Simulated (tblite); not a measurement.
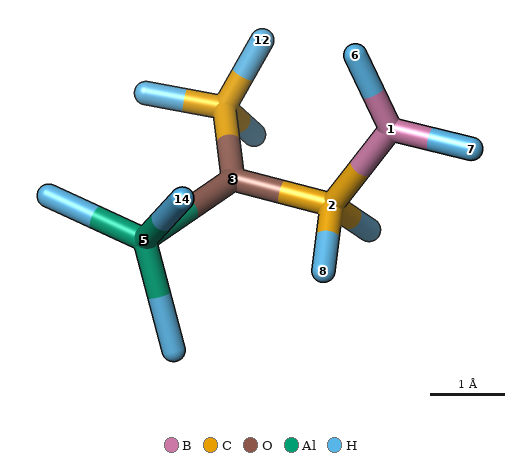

Figure 1. The starting structure (stick view, seen at a tilt; atoms are numbered from 1 in the order of the input). Sticks mark near contacts.

# Molecular dynamics of C2H10AlBO (part 1 of 2)

- system: C2H10AlBO, SMILES BC[O+](C)[AlH3-]
- method: GFN2-xTB Langevin dynamics, gas phase (tblite 0.8.0)

It belongs to a series of runs on one base structure; here: H on C replaced by BH2.

The input
```
{"job": {"kind": "md", "xc": "GFN2-xTB", "basis": "xTB", "temperature": 300, "steps": 2000, "every": 50}, "charge": 0, "multiplicity": 1}
B     -1.789840    -0.415901    -0.911518
C     -0.435870    -0.924803    -0.315204
O      0.377710     0.046038     0.350135
C     -0.083693     0.420828     1.624498
Al     1.732670     0.667011    -0.766968
H     -2.111810     0.698901    -0.800371
H     -2.466205    -1.188058    -1.464674
H      0.183088    -1.237264    -1.171880
H     -0.518785    -1.814279     0.323860
H      0.598623     1.188729     1.986466
H     -0.069662    -0.436447     2.305661
H     -1.098873     0.822569     1.569672
H      2.377713     1.668308     0.262983
H      0.860167     1.233411    -1.959193
H      2.440352    -0.721054    -1.055381
```

The first line tells a small driver script what to run in tblite; the rest is the geometry in Å.

Machine: 1 CPU thread, shared host.

Launch command:
```bash
OMP_NUM_THREADS=1 python <driver script> task.json out
```

What the program printed
```
t/fs     T/K      E/eV
    0.0   239.3   -429.01537
   25.0   255.3   -428.79438
   50.0   240.3   -428.73249
   75.0   264.4   -428.70117
  100.0   278.6   -428.49212
  125.0   308.3   -428.60697
  150.0   307.2   -428.54925
  175.0   343.0   -428.52251
  200.0   276.3   -428.19205
  225.0   287.6   -428.28094
  250.0   297.9   -428.46850
  275.0   433.4   -428.45885
  300.0   414.3   -428.24024
  325.0   424.4   -428.32245
  350.0   590.7   -428.31923
  375.0   514.7   -428.18107
  400.0   574.1   -428.26747
  425.0   432.6   -428.18839
  450.0   368.9   -427.96775
  475.0   484.4   -427.99126
  500.0   500.3   -428.20657
  525.0   444.7   -428.09109
  550.0   343.6   -427.98208
  575.0   329.7   -428.08438
  600.0   444.4   -428.16264
  625.0   491.9   -428.19595
  650.0   339.9   -427.94733
  675.0   391.6   -428.03478
  700.0   426.4   -428.01325
  725.0   409.2   -428.12901
  750.0   480.6   -428.04496
  775.0   475.5   -428.22318
  800.0   486.0   -428.39906
  825.0   391.0   -428.22623
  850.0   386.6   -428.24886
  875.0   318.2   -428.27534
  900.0   414.2   -428.27727
  925.0   385.1   -428.24437
  950.0   345.5   -428.25166
  975.0   359.5   -428.29788
 1000.0   366.3   -428.44401
```

Trajectory as extended XYZ (Å, eV, eV/Å), 31 of the 41 frames kept, from step=0 to step=40
```
15
Properties=species:S:1:pos:R:3:forces:R:3 step=0 time_fs=0.0 energy=-429.01537 temperature=239.3
B    -1.7898   -0.4159   -0.9115   -0.0039  -0.0013   0.0037
C    -0.4359   -0.9248   -0.3152    0.0033  -0.0028  -0.0022
O     0.3777    0.0460    0.3501   -0.0024   0.0031  -0.0038
C    -0.0837    0.4208    1.6245   -0.0012   0.0018   0.0048
Al    1.7327    0.6670   -0.7670   -0.0077  -0.0002  -0.0017
H    -2.1118    0.6989   -0.8004    0.0005  -0.0049  -0.0010
H    -2.4662   -1.1881   -1.4647    0.0005   0.0039   0.0022
H     0.1831   -1.2373   -1.1719    0.0043  -0.0021  -0.0052
H    -0.5188   -1.8143    0.3239   -0.0041  -0.0058  -0.0015
H     0.5986    1.1887    1.9865   -0.0008  -0.0010  -0.0009
H    -0.0697   -0.4364    2.3057    0.0024   0.0039   0.0033
H    -1.0989    0.8226    1.5697    0.0011   0.0055  -0.0008
H     2.3777    1.6683    0.2630   -0.0008  -0.0074   0.0010
H     0.8602    1.2334   -1.9592    0.0037   0.0046   0.0015
H     2.4404   -0.7211   -1.0554    0.0051   0.0025   0.0005
15
Properties=species:S:1:pos:R:3:forces:R:3 step=1 time_fs=25.0 energy=-428.79438 temperature=255.3
B    -1.7915   -0.4523   -0.8848   -0.0092  -0.1083   0.3025
C    -0.3770   -0.8953   -0.3354   -1.1817  -0.4565  -0.3979
O     0.3549    0.0885    0.3682    0.7916   0.1452  -1.4052
C    -0.0705    0.3745    1.6443    0.1372   0.7113   0.7944
Al    1.7039    0.6714   -0.7923    0.4714   0.6331   0.0153
H    -2.0439    0.6770   -0.7667   -0.1787   0.0979  -0.1575
H    -2.6046   -1.2403   -1.2281    0.4497   0.2432  -0.0106
H     0.2308   -1.2249   -1.1876    0.2377   0.2968  -0.1618
H    -0.4557   -1.8102    0.2518    0.0870  -0.1935   0.4476
H     0.7840    0.8969    2.1166   -0.4934  -0.1901  -0.0133
H    -0.2759   -0.5637    2.1380   -0.1086  -0.2530   0.5934
H    -0.9629    1.0242    1.6883    0.2046  -0.2226  -0.1426
H     2.4503    1.7435    0.1818   -0.3969  -0.3056  -0.1748
H     0.9825    1.1946   -2.1241   -0.1118  -0.0770   0.3246
H     2.4152   -0.6985   -0.9770    0.1012  -0.3210  -0.0141
15
Properties=species:S:1:pos:R:3:forces:R:3 step=3 time_fs=75.0 energy=-428.70117 temperature=264.4
B    -1.8643   -0.4807   -0.7737    1.0281  -1.7770  -0.4554
C    -0.3599   -0.8564   -0.3807   -1.1467  -0.1558   0.0641
O     0.3761    0.1041    0.3523    0.7176   0.6850  -0.1227
C    -0.1182    0.4533    1.6486    0.5865  -0.5252  -1.4425
Al    1.7463    0.6337   -0.7973   -0.1897  -0.5298  -0.3843
H    -2.2966    0.5698   -0.6871   -0.3038   0.4603   0.1079
H    -2.3947   -1.4557   -1.2323   -0.0941   0.8381   0.2143
H     0.2002   -1.0821   -1.3079   -0.0363   0.5335   0.0294
H    -0.2825   -1.8295    0.1115   -0.1687  -0.1272   0.4445
H     0.5657    1.1530    2.0785    0.4242   0.4784   0.1163
H    -0.0950   -0.4577    2.1822   -0.2982  -0.9271   1.1443
H    -1.0988    0.8639    1.5699   -0.7516   0.2900   0.0296
H     2.5449    1.5682    0.1456    0.1046   0.0665   0.1456
H     0.7259    1.2040   -1.8555    0.1102   0.2320  -0.1639
H     2.3095   -0.8470   -1.2711    0.0177   0.4582   0.2728
15
Properties=species:S:1:pos:R:3:forces:R:3 step=4 time_fs=100.0 energy=-428.49212 temperature=278.6
B    -1.8780   -0.4882   -0.7740    1.3426  -1.0732   0.0202
C    -0.3758   -0.8365   -0.3284   -0.9245  -2.5035  -0.4850
O     0.4320    0.0506    0.3774    0.4012   0.7407  -0.5089
C    -0.2405    0.4729    1.5253    0.9258   0.8588   0.9660
Al    1.7909    0.6371   -0.7753    0.2273  -0.3085  -0.4323
H    -2.3449    0.4501   -0.3571   -0.7389   0.8764   0.0228
H    -2.4251   -1.2488   -1.4846    0.1263   0.2022   0.2477
H     0.1106   -1.0987   -1.2606    0.6117   0.4806  -0.7177
H    -0.2613   -1.8854    0.1341   -0.5641   1.0283   0.0493
H     0.2538    1.3750    2.0029   -0.3846  -0.9843  -0.7523
H    -0.2159   -0.3546    2.2283   -0.2318  -0.0728   0.4395
H    -1.2386    0.6988    1.2036   -0.5085   0.3977   0.5753
H     2.5508    1.5490    0.2102    0.0512   0.1490   0.2598
H     0.9129    1.3786   -1.9197    0.0998  -0.2858   0.2091
H     2.5137   -0.8189   -1.1369   -0.4335   0.4945   0.1065
15
Properties=species:S:1:pos:R:3:forces:R:3 step=5 time_fs=125.0 energy=-428.60697 temperature=308.3
B    -1.8552   -0.5475   -0.7418   -0.0465  -1.2200  -0.7177
C    -0.3882   -0.9404   -0.3977   -0.3220  -1.6751   0.3809
O     0.2707    0.0819    0.3144    1.8446   0.1206  -0.5598
C    -0.2419    0.5033    1.5440   -0.5895   0.3847   0.1763
Al    1.8777    0.6678   -0.7473   -0.9154   0.4627   0.4357
H    -2.2227    0.4202   -0.2839   -0.5933   0.7765   0.1165
H    -2.5433   -1.2311   -1.4213    0.2901   0.2180   0.2735
H     0.1873   -1.2397   -1.2978    0.0584   0.8878   0.0423
H    -0.2368   -1.9314    0.1539   -0.5722   0.8726  -0.0536
H     0.5368    1.1639    1.9492   -0.3714  -0.0967  -0.0184
H    -0.4513   -0.3157    2.2618    0.2172   0.1688  -0.4630
H    -1.1909    1.0641    1.3604    0.6334  -0.2102   0.4552
H     2.4722    1.6928    0.3479   -0.0687  -0.3504  -0.2210
H     1.0658    1.3684   -1.9671    0.2501  -0.3083   0.2246
H     2.4420   -0.7809   -0.9333    0.1850  -0.0311  -0.0713
15
Properties=species:S:1:pos:R:3:forces:R:3 step=7 time_fs=175.0 energy=-428.52251 temperature=343.0
B    -1.8382   -0.6446   -1.0208   -0.3735  -2.1299   0.1087
C    -0.5452   -0.9414   -0.2379    1.3927  -0.5091  -1.8906
O     0.3418    0.0562    0.2684    0.1299  -0.7388  -1.6698
C    -0.0714    0.6029    1.4309   -0.0452   1.4428   1.4358
Al    1.8155    0.6924   -0.6146    0.3492  -0.9416  -0.0045
H    -2.2752    0.3486   -1.2540   -0.3977   1.5971  -0.3089
H    -2.4631   -1.6316   -1.3749    0.5758   0.7725   0.3256
H     0.0718   -1.4700   -1.0785   -0.4791   0.8854   0.7276
H    -0.5629   -1.7423    0.4577   -0.3539  -0.7769   1.0216
H     0.8018    1.2180    1.7848   -1.0456  -0.2998  -0.0589
H    -0.3365   -0.1487    2.1434    0.1819  -0.7674   0.8509
H    -0.9898    1.1739    1.3094   -0.0294   0.6186  -0.1158
H     2.5120    1.2978    0.6350    0.2773   0.1601   0.1101
H     1.2555    1.5833   -1.6918   -0.2865   0.5610  -0.5104
H     2.2184   -0.7813   -1.1122    0.1041   0.1261  -0.0212
15
Properties=species:S:1:pos:R:3:forces:R:3 step=8 time_fs=200.0 energy=-428.19205 temperature=276.3
B    -1.7593   -0.5869   -1.1242   -1.0759  -2.0252   0.0837
C    -0.5916   -1.0642   -0.2415    2.1746  -0.9036  -0.5393
O     0.3100   -0.0080    0.2786   -1.0659  -0.3711  -0.2135
C    -0.1451    0.6955    1.4517   -0.1854  -2.3024   0.0382
Al    1.8606    0.7024   -0.6005   -0.4979  -1.2060  -0.9444
H    -1.8454    0.4648   -1.4150   -0.0380   2.2588  -0.6386
H    -2.7332   -1.2761   -1.3443    0.9896   0.1702   0.1394
H     0.1283   -1.8898   -0.7421   -1.1466   1.8844   0.5438
H    -0.9916   -1.6677    0.5490   -0.0859  -0.1225   1.0650
H     0.5879    1.4477    1.5872    0.4132   0.8149   0.2679
H    -0.1124   -0.0607    2.2557    0.3244   0.2992   0.2364
H    -1.1776    1.0355    1.5031    0.0235   0.3578  -0.9061
H     2.7250    1.2946    0.4351    0.6466   0.4811   1.0689
H     1.0511    1.7399   -1.4271   -0.0391   0.1391  -0.3250
H     2.4547   -0.7414   -1.1928   -0.4373   0.5253   0.1236
15
Properties=species:S:1:pos:R:3:forces:R:3 step=9 time_fs=225.0 energy=-428.28094 temperature=287.6
B    -1.7120   -0.4865   -1.1323   -0.3378  -2.3640  -0.3050
C    -0.6663   -1.0647   -0.1424    2.5958  -0.5325  -1.9544
O     0.3596   -0.1209    0.3008   -1.7202   0.5575   0.2887
C    -0.2097    0.6719    1.3891   -0.2711  -1.1884  -0.3446
Al    1.8736    0.7276   -0.5995   -0.3761  -0.4696  -0.3222
H    -1.4757    0.5179   -1.5184    0.0211   1.9397  -0.6365
H    -2.4589   -1.2418   -1.7027    0.3155   0.5715   0.6467
H    -0.0375   -1.8423   -0.7958   -1.0631   1.3295   0.8784
H    -0.9372   -1.6289    0.6969   -0.6463  -0.8593   1.2507
H     0.3157    1.6092    1.3331    0.0658   0.3123   0.3830
H    -0.0342    0.0867    2.3080    0.1770   0.5269  -0.0702
H    -1.3293    0.8057    1.3346    1.1194  -0.0024  -0.4899
H     2.5357    0.9140    0.8583    0.0870   0.1340  -0.3883
H     1.2484    2.0058   -1.4518    0.2299  -0.4438   0.5406
H     2.3052   -0.5538   -1.5729   -0.1968   0.4887   0.5229
15
Properties=species:S:1:pos:R:3:forces:R:3 step=11 time_fs=275.0 energy=-428.45885 temperature=433.4
B    -1.6583   -0.6211   -1.2613   -1.1270  -0.4078  -0.3926
C    -0.5498   -1.0727   -0.3179    0.8211   0.4317   2.8445
O     0.3200   -0.0251    0.2295   -0.7848  -0.6090   0.4520
C    -0.1599    0.6365    1.3812    0.4864   1.3319  -1.1436
Al    1.7943    0.7307   -0.4425    0.3415   1.1287   0.3985
H    -1.8146    0.5349   -1.3671   -0.1644  -0.2186  -0.2645
H    -2.3416   -1.4921   -1.7681    0.5635   0.9133   0.3385
H     0.1746   -1.6549   -0.8067    0.8545  -1.0134  -1.2351
H    -0.7336   -1.6643    0.6161   -0.6929  -0.0323  -0.7633
H     0.5638    1.4818    1.4457   -0.3924  -0.2947   0.3471
H    -0.1287    0.0696    2.3023   -0.2166  -0.3387  -0.0569
H    -1.1295    1.0749    1.1102   -0.0356  -0.2309   0.5908
H     2.9184    0.7559    0.6933   -0.2366  -0.1041  -0.0885
H     1.0344    2.0896   -0.7315    0.2210   0.2807  -0.0424
H     1.8099   -0.2350   -1.5703    0.3625  -0.8369  -0.9846
15
Properties=species:S:1:pos:R:3:forces:R:3 step=12 time_fs=300.0 energy=-428.24024 temperature=414.3
B    -1.7033   -0.7121   -1.2234   -0.3821  -0.3952  -1.7978
C    -0.5367   -1.0635   -0.3264    0.1482   1.6014   2.9555
O     0.2749    0.0704    0.2028   -0.9519  -0.8602   0.6020
C    -0.1737    0.6541    1.4627    0.3214  -0.8567  -1.3689
Al    1.8120    0.7284   -0.4719    0.8246  -0.7139   0.0509
H    -1.8306    0.3401   -1.7047   -0.1654   0.2311   0.3886
H    -2.2056   -1.6138   -1.8117   -0.1044   0.2391   0.5073
H     0.1719   -1.6694   -0.7843    1.3558  -0.9093  -1.4616
H    -0.7281   -1.6597    0.5752   -0.5315  -0.0770   0.0507
H     0.5994    1.3361    1.7145    1.0210   0.6285   0.2902
H    -0.2295   -0.0845    2.3024   -0.5608   0.5215  -0.9778
H    -0.9936    1.2766    1.1471   -0.9903  -0.2307   0.7919
H     2.5427    0.3296    0.8309    0.4985   0.1433   0.4699
H     1.6585    2.1901   -0.7827   -0.2990   0.8084  -0.1433
H     2.0880   -0.3008   -1.5991   -0.1842  -0.1303  -0.3575
15
Properties=species:S:1:pos:R:3:forces:R:3 step=13 time_fs=325.0 energy=-428.32245 temperature=424.4
B    -1.7126   -0.7302   -1.2419   -1.2554   0.3108   0.6773
C    -0.5715   -0.9566   -0.2633    0.6270  -0.3064   1.0325
O     0.2291    0.1264    0.2272    0.1043   0.1076   0.3046
C    -0.1672    0.6791    1.4743    0.7654  -1.5201   0.0378
Al    1.8789    0.6362   -0.5166   -0.6993   0.1205  -0.3709
H    -2.0439    0.2966   -1.6300    0.3821   0.7087  -0.2556
H    -2.5266   -1.5266   -1.4035    0.0432  -0.8134  -0.2121
H     0.1125   -1.3275   -0.9931    0.8522  -0.6118  -1.4379
H    -0.5164   -1.7984    0.4579   -0.6152   0.4734   0.0911
H     0.6509    1.2836    1.8023    0.7185   0.5986   0.0654
H    -0.1945   -0.1729    2.2288   -0.8046   1.0780  -0.7207
H    -1.0034    1.3289    1.3060   -0.8205  -0.1995   0.4552
H     2.8835    0.3773    0.6452    0.1942  -0.4266  -0.0221
H     1.5512    2.1611   -0.5367    0.0023   0.2033  -0.2111
H     1.5619   -0.2703   -1.9059    0.5059   0.2771   0.5665
15
Properties=species:S:1:pos:R:3:forces:R:3 step=15 time_fs=375.0 energy=-428.18107 temperature=514.7
B    -1.9730   -0.5734   -0.8859    1.3527   1.4739  -1.1105
C    -0.5859   -1.0262   -0.2292   -1.9169  -0.2719   1.3859
O     0.2647    0.0335    0.2635    0.1851   0.1886  -1.3069
C    -0.2844    0.6420    1.4062   -0.0130  -0.6978   0.0936
Al    2.0551    0.6726   -0.6762   -0.8855   0.8038  -0.0849
H    -1.9965    0.4622   -1.4784    0.0941  -0.1655   0.5248
H    -2.9089   -1.1822   -1.0466   -0.6254  -1.0064   0.2598
H    -0.0837   -1.7436   -0.8753    0.4609   0.3790  -0.0227
H    -0.9257   -1.6299    0.6742    0.7602   0.2653  -0.5077
H     0.3770    1.4036    1.7867    0.2025   0.3341  -0.2619
H    -0.3253   -0.1554    2.1257   -0.0705  -0.4009   1.0167
H    -1.3151    0.9928    1.3083    0.1293   0.3044  -0.5198
H     2.8028    0.0879    0.4905    0.5466  -0.3974   0.4790
H     2.2486    2.3641   -0.7247   -0.3400  -0.9344  -0.0657
H     1.6873   -0.1495   -1.9861    0.1199   0.1250   0.1203
15
Properties=species:S:1:pos:R:3:forces:R:3 step=16 time_fs=400.0 energy=-428.26747 temperature=574.1
B    -1.9479   -0.5231   -0.8596    0.0951   1.0439   0.9194
C    -0.6222   -1.0453   -0.2414   -0.3372  -0.6058  -1.4738
O     0.2131   -0.0107    0.2244    2.1554  -0.2573  -1.5749
C    -0.2423    0.7532    1.2573    0.0189  -2.3499   2.9306
Al    2.0499    0.6229   -0.5766   -0.2690   0.2686   0.6390
H    -2.1079    0.6681   -0.8310   -0.0828  -0.8245  -0.4079
H    -2.7207   -1.2961   -1.1548   -0.7071  -0.4271  -0.4585
H    -0.2259   -1.3982   -1.2610    0.2363   0.4401   0.9158
H    -0.5918   -1.9757    0.3582    0.0474   0.5779   0.1549
H     0.4209    1.5613    1.3975    0.6508   0.9502   0.0708
H    -0.2206    0.0813    2.2239    0.0831   1.0927  -1.0569
H    -1.2551    1.0243    1.1658   -1.2283   0.7072  -0.3772
H     3.0441    0.1844    0.7164   -0.6046   0.2439  -0.6325
H     1.7509    2.2378   -0.8420    0.0396  -0.7074   0.2815
H     2.0504   -0.2459   -1.8797   -0.0975  -0.1524   0.0696
15
Properties=species:S:1:pos:R:3:forces:R:3 step=17 time_fs=425.0 energy=-428.18839 temperature=432.6
B    -2.0478   -0.5883   -0.8516    1.7739   0.2468  -0.2133
C    -0.5192   -0.9721   -0.3791   -0.7213  -0.5218  -0.7790
O     0.3732    0.0329    0.1682   -1.9011  -0.8802   0.6890
C    -0.1081    0.8874    1.2121   -0.5760  -2.4499   2.0193
Al    1.8831    0.5267   -0.4610    2.4703   0.9589  -0.7628
H    -2.3847    0.5429   -0.7554   -0.1893  -0.5846  -0.0262
H    -2.6206   -1.4578   -1.4039    0.0223   0.3852   0.3301
H     0.0884   -1.4933   -1.2091   -0.6894   0.9825   0.8914
H    -0.6989   -1.7996    0.3216    0.3310   0.1147   0.4121
H     0.3426    1.8315    1.0509    0.1234   0.9290  -0.1261
H     0.1935    0.5162    2.3211   -0.3300   0.4674  -2.3152
H    -1.2122    0.8325    1.1923    0.5098   0.5899  -0.0159
H     2.9730    0.4900    0.7900   -0.6485  -0.0370  -0.3043
H     1.4170    2.0246   -0.8983    0.1072  -0.2132   0.0189
H     2.1955   -0.5130   -1.6368   -0.2822   0.0123   0.1822
15
Properties=species:S:1:pos:R:3:forces:R:3 step=19 time_fs=475.0 energy=-427.99126 temperature=484.4
B    -2.1075   -0.6972   -0.8916    1.8112   1.0231   2.1949
C    -0.6398   -0.9979   -0.1503    0.1891   0.4345  -3.2827
O     0.2228    0.1749    0.0361   -1.5106  -1.3821   2.3671
C    -0.1329    0.8618    1.2750   -0.3542   1.1540  -2.3004
Al    2.0583    0.5244   -0.5315   -0.9399  -0.3689  -0.9372
H    -2.3079    0.4950   -0.6791   -0.5006  -1.2400  -0.8904
H    -2.7667   -1.6265   -1.1441    0.0045   0.4397  -0.2066
H    -0.0137   -1.5638   -0.8822   -0.3632   0.1289  -0.0745
H    -0.6709   -1.6948    0.6441   -0.0677  -0.1529   1.3808
H     0.5457    1.7039    1.1314   -0.3492   0.4702   0.6715
H     0.0119    0.3897    2.2045    0.8087  -1.1733   0.7099
H    -1.2168    1.1306    1.2974    0.7214   0.1707  -0.5217
H     2.8242    0.5844    0.7119    0.7387   0.1116   1.4036
H     1.6017    1.8444   -1.1517   -0.0305   0.5324  -0.3033
H     2.3853   -0.7379   -1.3836   -0.1578  -0.1478  -0.2109
15
Properties=species:S:1:pos:R:3:forces:R:3 step=20 time_fs=500.0 energy=-428.20657 temperature=500.3
B    -2.1700   -0.5716   -0.7838    1.5722   0.7494  -1.3127
C    -0.6988   -0.8769   -0.2165    0.4525  -0.5418  -0.0876
O     0.2868    0.1477    0.0857   -1.3427  -0.7195   1.3482
C    -0.1380    0.8029    1.3077    0.8184   2.1953  -3.1702
Al    2.0860    0.4740   -0.5628   -0.3278  -0.4034  -0.0034
H    -2.3181    0.3825   -1.5885   -0.1060  -1.1915   1.3846
H    -2.8164   -1.5295   -0.6779   -0.5009   0.2547  -0.0870
H    -0.1451   -1.5143   -0.9184   -0.2603   0.1893  -0.7924
H    -0.7327   -1.6211    0.6018   -0.1068   0.6144   0.4384
H     0.6975    1.5063    1.4342   -0.4699  -0.0098   0.5632
H    -0.3574    0.2065    2.1070    0.2471  -1.9842   1.9293
H    -1.0893    1.3093    1.1088    0.1483   0.4531  -0.2507
H     2.8105    0.7005    0.8815   -0.1214  -0.1604  -0.4070
H     1.7702    1.7187   -1.4271    0.0292   0.2990  -0.0097
H     2.2549   -0.8778   -1.4674   -0.0320   0.2554   0.4568
```

Time and hardware: the tblite run behind this (15 atoms in its input) needed 33 s (wall time) on one thread (processor not recorded).
